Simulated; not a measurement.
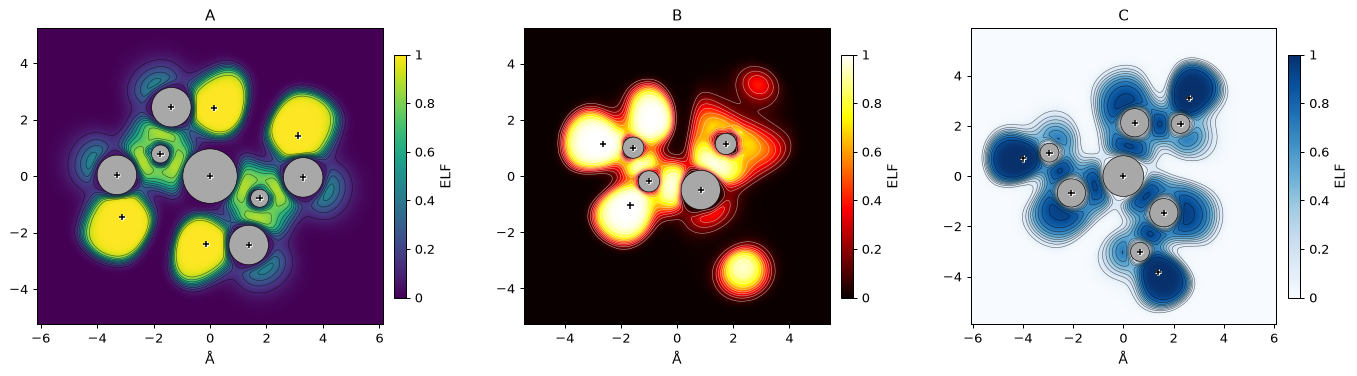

The electron localisation function of 3 systems, each on a plane through atoms (crosses mark nuclei in the plane; grey discs cover the cores).

Theory: RKS PBE0-D4/def2-TZVPP.

System 1: H12MgN2Si4, the plane of atoms N2, Si3 and H11. Geometry: PBE0-D4/def2-TZVP.

```xyz
19

Si    3.0522   -0.0297    1.2474
N     1.7855   -0.6542    0.2835
Si    1.7760   -2.0451   -0.6946
Mg   -0.0020   -0.0004    0.0019
N    -1.7884    0.6558   -0.2812
Si   -3.0492    0.0438   -1.2608
Si   -1.7874    2.0307    0.7192
H     3.4933   -0.9893    2.3015
H     4.2599    0.3223    0.4447
H     2.5793    1.2105    1.9279
H     0.3646   -2.0265   -1.2665
H     1.9311   -3.3471    0.0118
H     2.7058   -2.0379   -1.8580
H    -2.5744   -1.1914   -1.9491
H    -4.2641   -0.3118   -0.4707
H    -3.4794    1.0141   -2.3097
H    -0.3794    2.0055    1.2992
H    -2.7243    2.0027    1.8766
H    -1.9409    3.3438    0.0334
```

System 2: C8H12Si, the plane of atoms C2, Si3 and C8. Geometry: PBE0-D4/def2-TZVP.

```yaml
atoms:
  - { symbol: C, position_ang: [-2.2903, 0.6347, 1.0341] }
  - { symbol: C, position_ang: [-1.6003, 0.5833, -0.1022] }
  - { symbol: Si, position_ang: [0.2045, 0.1232, -0.2355] }
  - { symbol: C, position_ang: [0.7141, -1.0706, 1.1069] }
  - { symbol: C, position_ang: [-0.0809, -1.9904, 1.6474] }
  - { symbol: C, position_ang: [0.5137, -0.6557, -1.9044] }
  - { symbol: C, position_ang: [0.8966, -1.9169, -2.0833] }
  - { symbol: C, position_ang: [1.2449, 1.6686, -0.1068] }
  - { symbol: C, position_ang: [0.7633, 2.8723, 0.1905] }
  - { symbol: H, position_ang: [-3.3369, 0.9271, 1.0626] }
  - { symbol: H, position_ang: [-1.8381, 0.3836, 1.9895] }
  - { symbol: H, position_ang: [-2.1226, 0.8478, -1.0217] }
  - { symbol: H, position_ang: [1.7439, -1.0234, 1.4607] }
  - { symbol: H, position_ang: [-1.1198, -2.0964, 1.3475] }
  - { symbol: H, position_ang: [0.2674, -2.6772, 2.4146] }
  - { symbol: H, position_ang: [0.3756, -0.0350, -2.7905] }
  - { symbol: H, position_ang: [1.0671, -2.3367, -3.0712] }
  - { symbol: H, position_ang: [1.0525, -2.5866, -1.2420] }
  - { symbol: H, position_ang: [2.3162, 1.5800, -0.2913] }
  - { symbol: H, position_ang: [1.3991, 3.7513, 0.2575] }
  - { symbol: H, position_ang: [-0.2945, 3.0274, 0.3845] }
```

System 3: C3H9AlS3 (SMILES C[S][Al]([S]C)[S]C), the plane of atoms Al3, S6 and C7. Geometry: PBE0-D4/def2-TZVP.

```xyz
16

C     0.5774   -1.9982    2.2826
S    -0.5462   -1.9288    0.8462
Al   -0.0009   -0.0019    0.0023
S     1.5393    1.2028    0.9504
C     1.5634    2.6529   -0.1574
S    -0.9966    0.7209   -1.7889
C    -2.1451   -0.6588   -2.1168
H     0.3857   -1.1783    2.9729
H     0.3773   -2.9416    2.7891
H     1.6196   -1.9789    1.9685
H     2.3173    3.3333    0.2367
H     1.8383    2.3691   -1.1719
H     0.5994    3.1588   -0.1651
H    -2.7055   -0.3915   -3.0119
H    -2.8414   -0.7965   -1.2913
H    -1.6048   -1.5858   -2.3011
```

Which map belongs to which system?

Answer. Panel A is system 1, H12MgN2Si4: the plane holds Si, N, Mg and H. Si–N (1.70 Å): the ELF peaks at about 0.85 between the atoms, as expected for a shared but strongly polarised pair. Panel B is system 2, C8H12Si: the plane holds C, Si and H. C–C (1.33 Å): the ELF peaks at about 0.90 between the atoms: a short, multiple covalent bond. Panel C is system 3, C3H9AlS3: the plane holds C, S, Al and H. C–S (1.82 Å): the ELF peaks at about 0.90 between the atoms, as expected for a covalent bond.

Run times: 3 timed runs behind this (PBE0-D4/def2-TZVPP single point; inputs of 16 to 21 atoms) took 6.5 to 11 s of wall time each, on one NVIDIA H100 GPU, with 2 threads of AMD EPYC 7R13. Launch command of the longest: `dft run in.yaml --threads 2 --pin off --events-out ev --progress --plain --max-ram 32768MiB --backend cuda --devices 0, --max-vram 18GiB`. The hosts and some GPUs were shared with other jobs. The program was a development build.
